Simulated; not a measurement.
**C$_{2}$H$_{5}$F$_{3}$NTa (Ta(NEt)F3) (triplet): density, localisation and related maps**

The calculation's input:

```
crystal:
  periodic: [false, false, false]
  atoms:
    - {symbol: Ta, position_ang: [0.417587, 0.052984, -2.161083]}
    - {symbol: N, position_ang: [0.761682, -0.359519, -0.274269]}
    - {symbol: C, position_ang: [0.473134, -0.369599, 1.092860]}
    - {symbol: C, position_ang: [-0.858715, 0.237054, 1.542833]}
    - {symbol: H, position_ang: [0.580352, -1.430227, 1.452075]}
    - {symbol: H, position_ang: [1.340208, 0.121158, 1.616271]}
    - {symbol: H, position_ang: [-0.970110, 0.176350, 2.644066]}
    - {symbol: H, position_ang: [-0.922716, 1.302792, 1.244649]}
    - {symbol: H, position_ang: [-1.709205, -0.300361, 1.077360]}
    - {symbol: F, position_ang: [1.684986, 1.460736, -2.222552]}
    - {symbol: F, position_ang: [-0.809673, 0.847258, -3.384700]}
    - {symbol: F, position_ang: [0.012480, -1.738628, -2.627521]}
basis:
  gaussian: {orbitals: def2-TZVP, initial_orbitals: start.molden}
magnetization: {spin_polarized: true, initial_magnetization: 2}
hamiltonian: {xc: pbe0, dispersion: d4}
scf: {omitted_lower_state_checks: [starts]}
output: {orbitals: {seedname: orbitals}}
```

Run with:

```sh
dft run in.yaml --threads 4 --pin off --events-out ev --progress --plain --max-ram 8704MiB
```

Geometry: PBE-D4/def2-SVP; core potentials replace the inner electrons of Ta.

The calculation used UKS PBE0-D4/def2-TZVP.

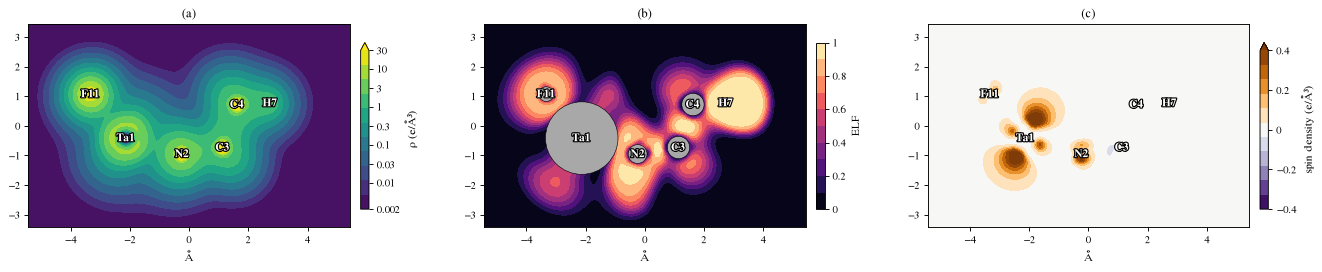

Figure 1. (a) electron density; (b) electron localisation function; (c) spin density (α minus β) on the plane of atoms N2, Ta1 and F11. Grey discs cover the atomic cores in the ELF map.

### Describe what can be read from this map.

The plane passes through Ta, N, C, H and F nuclei. C–N (1.40 Å): ρ is about 2.2 e/Å³ halfway; the ELF peaks at about 0.90 between the atoms; localised, covalent bonding. C–C (1.53 Å): the density is about 1.7 e/Å³ at the midpoint; the ELF peaks at about 0.95 between the atoms (localised, covalent bonding). Ta–F (1.91 Å): the density is about 0.96 e/Å³ at the midpoint; the ELF peaks at about 0.80 in the valence shell of F, 0.5 Å from its nucleus, and drops to about 0.20 between the two atoms. Ta–N (1.96 Å): the density is about 0.96 e/Å³ at the midpoint; the ELF peaks at about 0.90 in the valence shell of N, 0.6 Å from its nucleus, and drops to about 0.25 between the two atoms. C–H (1.11 Å): ρ at the midpoint is about 1.9 e/Å³; the ELF climbs to about 1 towards the hydrogen, as it does in any bond to H; an ordinary covalent bond to hydrogen. The unpaired spin (2 electrons) lies mostly on Ta1 (about 1.0) and N2 (about 0.7), in electrons by Hirshfeld's partition.

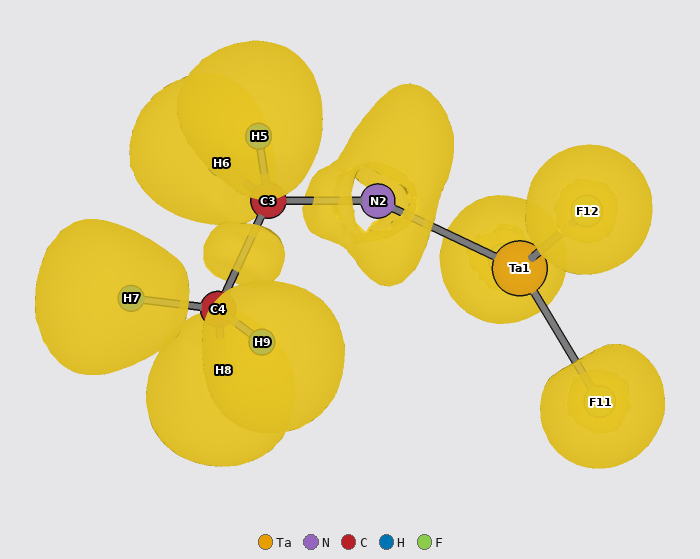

Figure 2. Isosurface of the electron localisation function at 0.75 (yellow), seen at a tilt. Only the valence region is drawn (cores and ρ < 0.01 e/Å³ removed).

### Where are the electrons localised?

The ELF exceeds this value in one region between bonded C–C atoms (shared pairs), five regions around hydrogen nuclei, one region on N in which the atom's valence shell and bonds are merged and three regions wrapped around F (the valence shell of each).

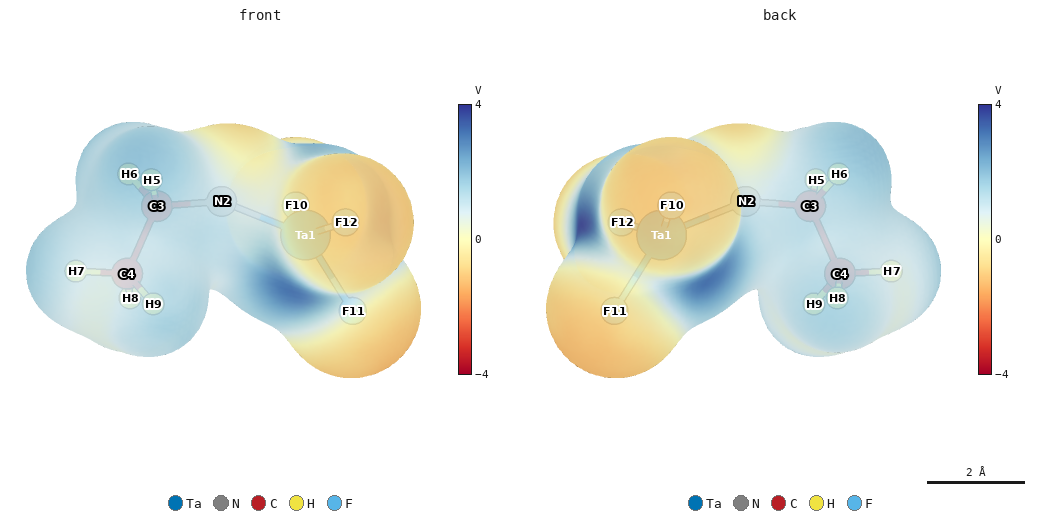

Figure 3. The molecular electrostatic potential painted on the density surface at 0.004 e/bohr³, seen from the front and from behind; the colour scale runs from red (negative) to blue (positive).

### Which sites attract a positive test charge, and which a negative one?

A positive charge is drawn to the negative regions and a negative charge to the positive ones. The most negative region (about −1.3 V) lies over F11, the most positive (about +3.5 V) over Ta1.

Cost: the PBE0-D4/def2-TZVP single point behind this (12 atoms in its input) took 15 s (wall time) on 4 threads of Arm Neoverse V1. The host was shared, so the time is rough. The program was a development build.
